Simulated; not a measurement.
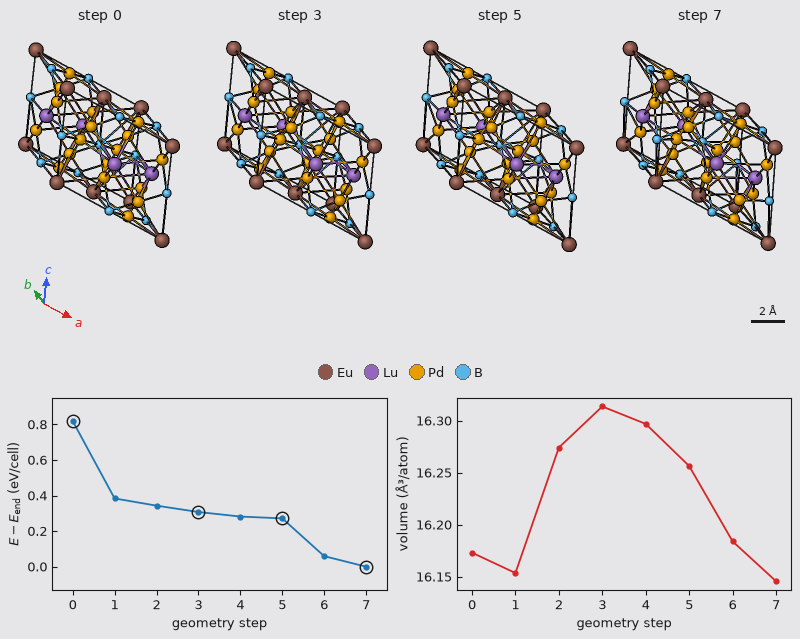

Frames of a relaxation of a crystal of EuLuB₂Pd₆ (a generated structure, set up in P1), marked on the history of the run. Style: ball-and-stick. Shown: the cell of the calculation, slightly off an axis.

All numbers below come from DFT PBE, scalar-relativistic, plane waves, PAW.

Input file:
```yaml
crystal:
  lattice:
    - [-4.3243547929, 4.3243547929, 4.3243547929]
    - [4.3243547929, -4.3243547929, 4.3243547929]
    - [4.3243547929, 4.3243547929, -4.3243547929]
  atoms:
    - { symbol: Eu, position: [0.001048064, -0.0035737478, -0.0010422823], spin: 6.0 }
    - { symbol: Eu, position: [0.5000950382, 0.501509109, 0.0006600238], spin: 6.0 }
    - { symbol: Lu, position: [0.5002566878, -0.0017950055, 0.5001131139] }
    - { symbol: Lu, position: [0.0028120106, 0.504851379, 0.5017537495] }
    - { symbol: Pd, position: [0.5020827976, 0.2541494371, 0.2545165662] }
    - { symbol: Pd, position: [0.0016777211, 0.7490708159, 0.2491111621] }
    - { symbol: Pd, position: [0.0063477667, 0.2579317987, 0.7528536463] }
    - { symbol: Pd, position: [0.4937500355, 0.7457223549, 0.7451749573] }
    - { symbol: Pd, position: [0.2479547782, 0.5018966533, 0.2491385551] }
    - { symbol: Pd, position: [0.7503810102, -0.000960441, 0.2524324573] }
    - { symbol: Pd, position: [0.7532830816, 0.5017440827, 0.7500105459] }
    - { symbol: Pd, position: [0.2521813592, -0.0044126675, 0.7488788962] }
    - { symbol: Pd, position: [0.2497528963, 0.2489414647, 0.5051102983] }
    - { symbol: Pd, position: [0.7475795389, 0.74584894, 0.4988541444] }
    - { symbol: Pd, position: [0.7506840161, 0.2458843813, -0.0017572248] }
    - { symbol: Pd, position: [0.2473990902, 0.7543109568, 0.0014977076] }
    - { symbol: B, position: [0.5064101849, 0.5028075835, 0.5059923219] }
    - { symbol: B, position: [-9.82616e-05, 0.0036044467, 0.4946027832] }
    - { symbol: B, position: [0.0007527864, 0.5061156207, 0.0018296221] }
    - { symbol: B, position: [0.4984987642, -0.0024953138, 0.0021214331] }
basis:
  ecutwfc: 420
kpoints:
  mp_grid: { grid: [4, 4, 4] }
hamiltonian:
  xc: pbe
scf:
  occupations: { method: gaussian, width: 0.05 }
  lower_state_search: "off"
output:
  forces: true
  stress: true
  eigenvalues: true
  populations: true
  hubbard: { sites: [{ species: Eu, l: f }] }
  write_density: true
  write_potential: true
  elf: true
  volumetric_format: npy
magnetization:
  spin_polarized: true
relax:
  adjacent_minimum: "off"
  f_tol: 0.03
  max_steps: 45
  cell: { stress_tol: 0.2 }
checkpoint:
  read: start.run
  write: ck
  compress: false
  write_wavefunctions: false
  write_every: 100000
```

Launched with:
```bash
dft run input.yaml --threads 8 --pin off --max-ram 14336MiB --backend cpu --events-out ev --progress --plain --runs-dir out
```

Question: Describe the path.

Answer: The run was cut off at its time limit before the relaxation converged, so the last structure is only a point on the way. Over 7 geometry steps the energy falls by 0.819 eV per cell of the calculation. Largest force component: 0.68 eV/Å at the start, 0.15 eV/Å at the end. The pressure goes from 0.10 to −0.19 GPa. B18 moves most relative to the cell: 0.41 Å roughly along [−2 −3 −2]. By element the largest moves are B 0.41 Å, Pd 0.40 Å, Eu 0.16 Å, Lu 0.13 Å. The volume changes by −0.2 %, with a 7.490 → 8.006 Å (+6.9 %), b 7.490 → 7.101 Å (−5.2 %), c 7.490 → 7.451 Å (−0.5 %), α 109.5° → 106.9°, β 109.5° → 111.9°, γ 109.5° → 110.3°. Among the contacts that change: Lu4–B18 3.761 → 3.278 Å, Eu2–B18 3.735 → 3.255 Å, Eu2–B17 3.724 → 3.259 Å, Lu3–B17 3.750 → 3.289 Å. Among the angles between lasting bonds that change: Pd6–B18–Pd14 89.0° → 120.3°, Pd11–B17–Pd13 90.6° → 120.2°, Pd6–B18–Pd10 91.5° → 119.1°. The run took 14 min on 8 threads of Intel(R) Xeon(R) 6975P-C (Granite Rapids), on a shared host, peak memory 4.9 GiB. From step 0 to 3: Pd atoms move most (0.17 Å), volume +0.9 %, energy −0.512 eV per cell of the calculation. From step 3 to 5: Pd6 moves most (0.17 Å), volume −0.4 %, energy −35.9 meV per cell of the calculation. From step 5 to 7: B17 moves most (0.30 Å), volume −0.7 %, energy −0.271 eV per cell of the calculation.

Limits of the set-up: 4f states are treated without a Hubbard U.
